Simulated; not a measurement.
# Thickness series of a NiSi2/AlP/CoSi2 junction, part 5 of 7

How fast does the current through NiSi2/AlP/CoSi2 fall with each added layer? The lower electrode is NiSi2 fluorite(111) turned by 180 degrees (type B), the upper one CoSi2 fluorite(111) turned by 180 degrees (type B); the barrier is AlP zinc blende(111) (whole bilayers). In the first transport cell, after relaxation, the nearest pair of electrode and barrier is Si–P at 2.30 Å, along the normal, at the lower face and Si–Al at 2.54 Å, along the normal, at the upper one. All share a net of side 3.896 Å, which strains the lower electrode by +1.5 %, the upper one by +2.8 % and the barrier by +0.0 %, against typed lattice constants near PBE's. The first steps treat the bulk electrodes alone.

PBE DFT, plane waves, PAW files (the session's first sound run).

So far, transmission at the energy nearest the Fermi level, one spin: step 5 (T(E) of the junction) 0.00745.

### 6. Conductance on a fine mesh, atomic planes in the barrier 4, gap between the electrodes 8.81 Å

Level of this step: PBE DFT, plane waves, PAW files; ballistic transmission by layer matching between semi-infinite leads.

System of this step: NiSi2/AlP/CoSi2. The cell holds 55 atoms: 34 Si, 8 Ni, 2 P, 2 Al and 9 Co. Its edges and angles: a = 3.896 Å, b = 3.896 Å, c = 72.846 Å, α = 90.0°, β = 90.0°, γ = 120.0°. Regions: left electrode, 25 atoms (17 Si and 8 Ni); barrier, 4 atoms (2 P and 2 Al); right electrode, 26 atoms (17 Si and 9 Co). Vacuum lies along c.

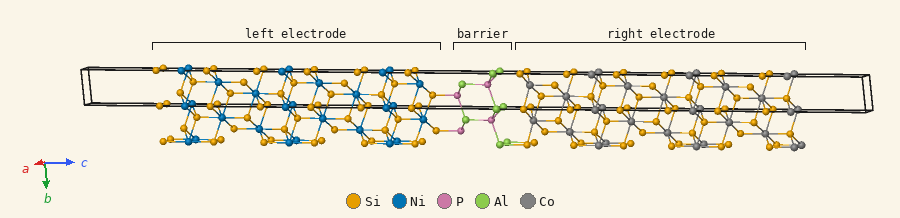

The cell of this step (silicon orange, nickel blue, phosphorus pink, aluminium green, cobalt grey). 1×2×1 cells are drawn. Some periodic images of atoms are drawn too.

The conductance needs T(E) within ten thermal energies of the Fermi level, on steps under 1.5 kT, and a finer mesh (24×24), since the current can rest on few wavevectors.

Contents of input.yaml:

```yaml
crystal:
  lattice:
    - [3.896, 0.0, 0.0]
    - [-1.948, 3.3740349731, 0.0]
    - [0.0, 0.0, 72.8462720998]
  atoms:
    - { symbol: Si, position: [0.0, 0.0, 0.096092769] }
    - { symbol: Si, position: [0.33333333, 0.66666667, 0.1178213903] }
    - { symbol: Ni, position: [0.0, 0.0, 0.1284291678] }
    - { symbol: Si, position: [0.66666667, 0.33333333, 0.1390369454] }
    - { symbol: Si, position: [0.0, 0.0, 0.1607655667] }
    - { symbol: Ni, position: [0.66666667, 0.33333333, 0.1713733442] }
    - { symbol: Si, position: [0.33333333, 0.66666667, 0.1819811217] }
    - { symbol: Si, position: [0.66666667, 0.33333333, 0.203709743] }
    - { symbol: Ni, position: [0.33333333, 0.66666667, 0.2143175205] }
    - { symbol: Si, position: [0.0, 0.0, 0.224925298] }
    - { symbol: Si, position: [0.33333333, 0.66666667, 0.2466539193] }
    - { symbol: Ni, position: [0.0, 0.0, 0.2572616968] }
    - { symbol: Si, position: [0.66666667, 0.33333333, 0.2678694743] }
    - { symbol: Si, position: [0.0, 0.0, 0.2895980956] }
    - { symbol: Ni, position: [0.66666667, 0.33333333, 0.3002058731] }
    - { symbol: Si, position: [0.33333333, 0.66666667, 0.3108136506] }
    - { symbol: Si, position: [0.66666667, 0.33333333, 0.3325422719] }
    - { symbol: Ni, position: [0.33333333, 0.66666667, 0.3431500494] }
    - { symbol: Si, position: [0.0, 0.0, 0.3537578269] }
    - { symbol: Si, position: [0.33333333, 0.66666667, 0.3754864483] }
    - { symbol: Ni, position: [0.0, 0.0, 0.3860942258] }
    - { symbol: Si, position: [0.66666667, 0.33333333, 0.3967020033] }
    - { symbol: Si, position: [0.0, 0.0, 0.4184306246] }
    - { symbol: Ni, position: [0.66666667, 0.33333333, 0.4290384021] }
    - { symbol: Si, position: [0.33333333, 0.66666667, 0.4408725732] }
    - { symbol: P, position: [0.33333333, 0.66666667, 0.4724914286] }
    - { symbol: Al, position: [0.66666667, 0.33333333, 0.4832507936] }
    - { symbol: P, position: [0.66666667, 0.33333333, 0.5159799795] }
    - { symbol: Al, position: [0.0, 0.0, 0.5269459397] }
    - { symbol: Si, position: [0.0, 0.0, 0.5618096243] }
    - { symbol: Co, position: [0.66666667, 0.33333333, 0.5700131904] }
    - { symbol: Si, position: [0.33333333, 0.66666667, 0.5799220735] }
    - { symbol: Si, position: [0.66666667, 0.33333333, 0.6018410624] }
    - { symbol: Co, position: [0.33333333, 0.66666667, 0.6117499455] }
    - { symbol: Si, position: [0.0, 0.0, 0.6216588286] }
    - { symbol: Si, position: [0.33333333, 0.66666667, 0.6435778175] }
    - { symbol: Co, position: [0.0, 0.0, 0.6534867006] }
    - { symbol: Si, position: [0.66666667, 0.33333333, 0.6633955836] }
    - { symbol: Si, position: [0.0, 0.0, 0.6853145726] }
    - { symbol: Co, position: [0.66666667, 0.33333333, 0.6952234556] }
    - { symbol: Si, position: [0.33333333, 0.66666667, 0.7051323387] }
    - { symbol: Si, position: [0.66666667, 0.33333333, 0.7270513276] }
    - { symbol: Co, position: [0.33333333, 0.66666667, 0.7369602107] }
    - { symbol: Si, position: [0.0, 0.0, 0.7468690938] }
    - { symbol: Si, position: [0.33333333, 0.66666667, 0.7687880827] }
    - { symbol: Co, position: [0.0, 0.0, 0.7786969658] }
    - { symbol: Si, position: [0.66666667, 0.33333333, 0.7886058488] }
    - { symbol: Si, position: [0.0, 0.0, 0.8105248378] }
    - { symbol: Co, position: [0.66666667, 0.33333333, 0.8204337208] }
    - { symbol: Si, position: [0.33333333, 0.66666667, 0.8303426039] }
    - { symbol: Si, position: [0.66666667, 0.33333333, 0.8522615928] }
    - { symbol: Co, position: [0.33333333, 0.66666667, 0.8621704759] }
    - { symbol: Si, position: [0.0, 0.0, 0.872079359] }
    - { symbol: Si, position: [0.33333333, 0.66666667, 0.8939983479] }
    - { symbol: Co, position: [0.0, 0.0, 0.903907231] }
kpoints:
  mp_grid: { grid: [8, 8, 1] }
scf:
  occupations: { method: fermi_dirac, width: 0.1 }
  max_iter: 150
hamiltonian:
  xc: pbe
output:
  transmission:
    kmesh: [24, 24]
    e_range: [-0.26, 0.27]
    de: 0.0375
    leads: [[10, 13], [41, 44]]
```

Run with:

```bash
$ dft run input.yaml --threads 8 --pin off --max-ram 24576MiB --backend cpu --events-out ev --progress --plain --runs-dir out
```

Numbers of over 12 decimals in the logs are rounded to 6 here.

What it wrote:

```text
[...]
Crystal: 55 atoms, lattice volume = 957.582 Å³
Basis set: ecut = 420 eV, 18963 PW (Γ)
Bands: 280, of which v1, the nominal top of the filled ones, is band 225 counted from 1 (224 counted from 0)
Symmetry: 6 space group operations
[...]
k-points: 10 of 64 (time reversal used)
[...]
SCF iter   1: F=—  HF=-117075.265028 eV  |F-HF|=—  |Δ(HF+E_count)|=         —  Δρ=9.90e-3  dr2=1.52e1  ethr=1.77e-3  ⟨swp⟩=9.0  Hψ=14730  notcnv=0  defer=112
[...]
SCF iter  13: F=-117075.098837 eV  HF=-117075.098837 eV  |F-HF|=8.41e-9  |Δ(HF+E_count)|=   1.60e-7  Δρ=2.25e-6  dr2=5.86e-8  ethr=2.23e-11  ⟨swp⟩=17.2  Hψ=12906  notcnv=0
SCF 1 converged in 13 iterations: F = -117075.098837 eV  dr2 = 5.86e-8
[...]
transmission: 320 of 3172 steps passed
transmission: 640 of 3172 steps passed
[...]
transmission: 3172 of 3172 steps passed
SCF converged after 13 iterations
Free energy (F): -117075.098837 eV
[...]
Internal energy: -117074.470878 eV  (E = F + TS)
E sigma→0 (E₀):  -117074.784857 eV
Entropy (-TS):   -0.627959 eV (-11.417 meV/atom)
Fermi energy:    8.524479 eV
[...]
--- Band table (eV; the first three rows and the last of 10) ---
  k-point 0: bands = [... 221 lower, 9.6991, 9.6991, 9.8292, 9.8366, 9.8366, 9.9311, 10.0725, 10.0863, ... 51 higher]
  k-point 1: bands = [... 221 lower, 9.2998, 9.3057, 9.3387, 9.4299, 9.4758, 9.4931, 9.7218, 9.7657, ... 51 higher]
  k-point 2: bands = [... 221 lower, 8.5265, 8.5422, 8.6034, 8.6892, 8.8604, 8.9070, 8.9373, 9.1502, ... 51 higher]
  k-point 9: bands = [... 221 lower, 7.8441, 7.9453, 8.0190, 8.0231, 8.0956, 8.0966, 8.1206, 8.1289, ... 51 higher]
--- Transmission ---
  basis      : 121 plane waves across, 52 finite elements along
  points     : 61, standing for a mesh of 24 x 24
  filling    : by the input's occupations and mesh, since the crystals that have channels conduct as metals do. If one of these is a semiconductor, that mesh has misplaced its level
[...]
filled         : 16.6 meV under the level at which it is neutral
    channels       : 1.008681e0 a spin
    conductance    : 6.0525e14 S/m² at 300 K; may be off by some 0.0 % by where its bands' edges are placed, 6.0 % from the k-mesh, 0.7 % from the distance to neutral
    slowest decay  : 0.0454 /Å at (0.4167, 0.1667)
[...]
filled         : 11.7 meV over the level at which it is neutral
    channels       : 1.338542e0 a spin
[...]
slowest decay  : 0.0319 /Å at (0.4583, 0.0000)
  junction   : crystal 0 to crystal 1, 20.30 to 52.16 Å
    transmission   : 3.225576e-2 a spin
    conductance    : 2.0623e13 S/m² at 300 K (1.7560e13 on every other point, 2.0403e13 on every other energy)
    error estimate : 1.1 % from the energy spacing and 0.0 % from band edges of the leads and from resonances (wavevectors taken as independent; lower de), 15.6 % from the k-mesh, 11.7 % from the steps of its leads' Hamiltonians or their offsets (lay more layers), 0.8 % from the distance to neutral
    resistance     : 4.7033e-2 Ω µm² beyond half of each lead's own
```

The job ended after 4.9 min (8 threads of Arm Neoverse V1, shared host; peak memory 9.4 GiB; 33 min of CPU time).

Numbers from this step:

```yaml
free_energy: -117075.0988 eV
fermi_energy: 8.524 eV
transmission_at_the_energy_nearest_the_fermi_level_one_spin: 0.03226
channels_at_the_energy_nearest_the_fermi_level_one_spin: 1.009
channels_of_the_upper_lead: 1.339
ballistic_conductance_of_the_lower_lead: 6.05e14 S/m²
potential_step_in_the_upper_lead: 6.6 meV
ballistic_conductance_of_the_upper_lead: 7.92e14 S/m²
junction_conductance: 2.06e13 S/m²
error_estimates_by_source_in_the_log_s_order: 1.1, 0, 15.6, 11.7, 0.8 %
added_resistance_times_area: 0.04703 Ω um²
```

One spin. Transmission, zone mean against energy, zero at the Fermi level:

```csv
energy (eV),"transmission, zone mean"
-0.260,0.0335
-0.223,0.0390
-0.185,0.0428
-0.147,0.0367
-0.110,0.0379
-0.072,0.0347
-0.035,0.0376
0.003,0.0323
0.040,0.0334
0.077,0.0335
0.115,0.0376
0.152,0.0366
0.190,0.0328
0.228,0.0313
0.265,0.0311
```

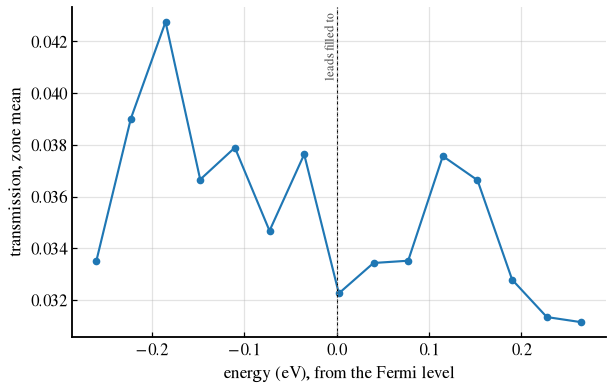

Transmission, zone mean against energy.

One spin. Table of open channels, zone mean by energy, zero at the Fermi level:

```csv
energy (eV),lower lead,upper lead
-0.260,0.873,1.60
-0.223,0.925,1.58
-0.185,0.977,1.51
-0.147,0.977,1.48
-0.110,0.988,1.44
-0.072,1.01,1.41
-0.035,1.03,1.41
0.003,1.01,1.34
0.040,1.04,1.30
0.077,1.10,1.28
0.115,1.09,1.26
0.152,1.12,1.26
0.190,1.16,1.21
0.228,1.19,1.17
0.265,1.21,1.15
```

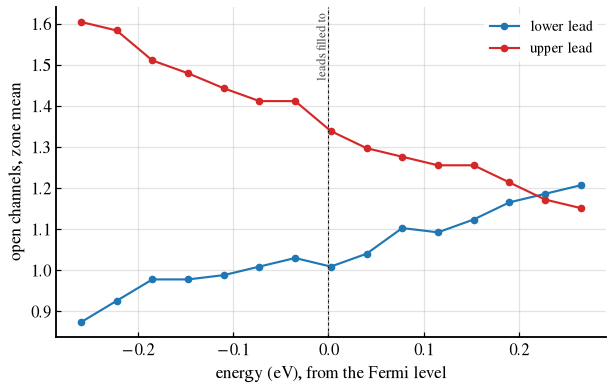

Open channels, zone mean, plotted against energy.

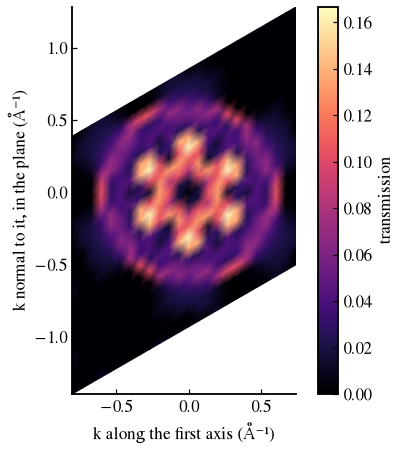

Transmission over k1 and k2. At 0.0025 eV from the Fermi level.

G = 2.1e13 S/m² (1/G = 0.0485 Ω µm²). The largest error estimate is 16 %, from the mesh across the current. In the worse lead the potential repeats within 14 meV, which the program lets pass, though it still puts 12 % of error on the junction's conductance through them. By hand, Landauer's formula with T at one energy: G = (e²/h) ΣT / A = 3.874e-5 S × 0.0645 / 13.15 Å² = 1.9e13 S/m², with T summed over both spins. The printed value averages T over the Fermi window and is 1.1 times this.

(Continued in part 6 of 7.)

[Logs are printed without paths, hosts, clocks, repeated set-up lines and the standing remarks that a program may print on its own settings, such as how far it seeks lower states.]

[Hosts, paths, dates, database ids (printed as entryN), source tags and the programs' standing remarks are cut or masked in the printed files.]
